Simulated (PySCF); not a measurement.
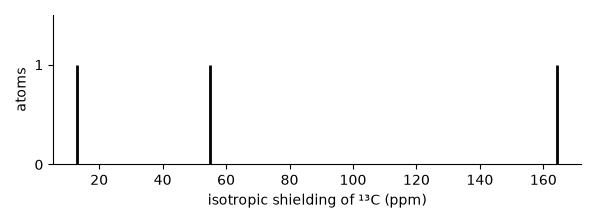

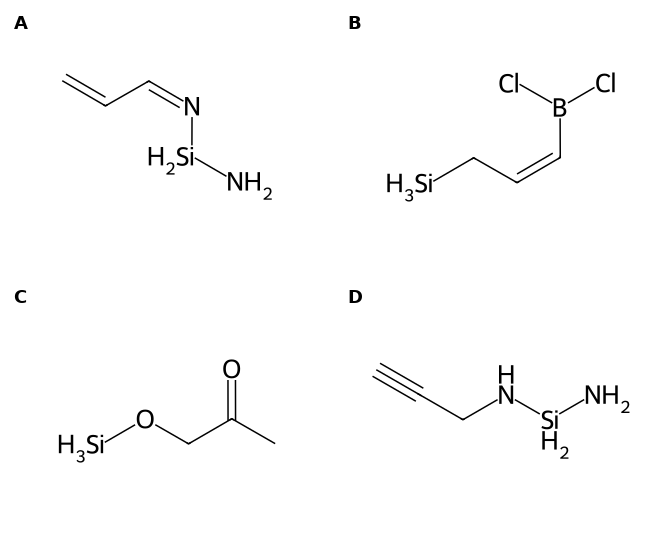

The sticks are computed shieldings of one of the molecules, for one fixed geometry (GFN2-xTB) with near-equal lines merged to their mean. Low shielding means a high chemical shift. Method: GIAO PBE0/pcSseg-1 NMR shielding, non-relativistic, gas phase (PySCF 2.14.0).

### Which molecule gives this pattern?

B, `[SiH3]C/C=C\B(Cl)Cl`. Its 3 C atoms give lines at 13.1, 55.1, 164.3 ppm.

The geometry is semi-empirical. Around B, Si such bond lengths and angles can be off by a tenth of an ångström or more and by several degrees, and values that hang on the shape move with them.

Run times: 4 timed runs behind this (PBE0/pcSseg-1 NMR shielding; inputs of 14 atoms) needed 30 to 47 s of wall time each, on one thread of Arm Neoverse N1. The hosts were shared with other jobs.
